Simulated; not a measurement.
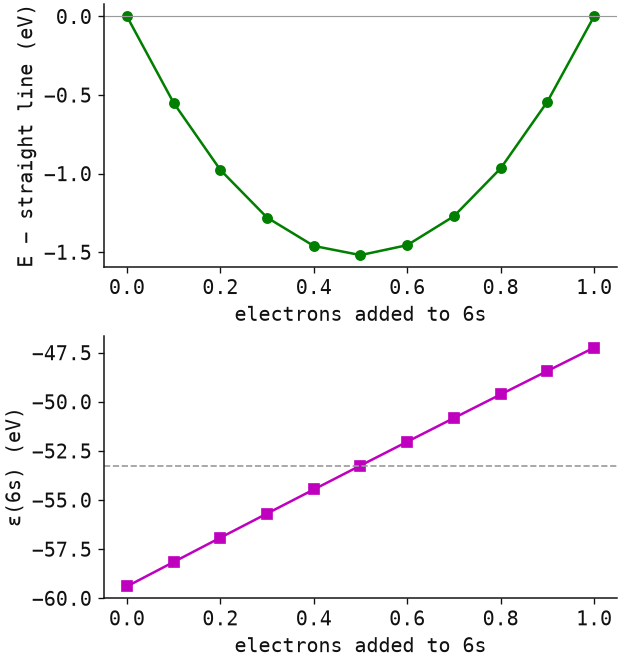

All numbers are computed, not measured: Dirac Kohn-Sham, LDA (Slater exchange, Perdew-Wang correlation), spin-unpolarised, spherical densities, finite nucleus (the in-house radial solver). The occupation of the 6s shell is varied from Ra³⁺ ([Xe] 4f14 5d10 6s1 6p6) to Ra²⁺ ([Rn]), with spherical fractional occupations. The plot shows the total energy less the straight line between the end points, and the eigenvalue of 6s (the dashed line is minus the energy to take the whole electron out).

Question: What does the shape say about the method?

Answer: The curve is convex (below the straight line), with the largest deviation among the points computed, −1.52 eV, at 0.5. The end points differ by 53.3 eV, the energy to take the electron out. The eigenvalue, which is the slope of the energy (Janak's theorem), moves from −59.4 eV at 0 to −47.3 eV at 1; for a straight line it would stay constant, and a parabola would sag by an eighth of this change, scaled to a whole electron, 1.52 eV. Convexity is the delocalisation error: fractional charges are too low in energy. The shell lies under occupied ones, so the straight line is a guide here rather than an exact condition.

Timing: 11 timed runs behind this needed 0.15 to 0.16 s of wall time each (median 0.16 s), on one thread of Arm Neoverse V2. The hosts were shared, so the times are rough.
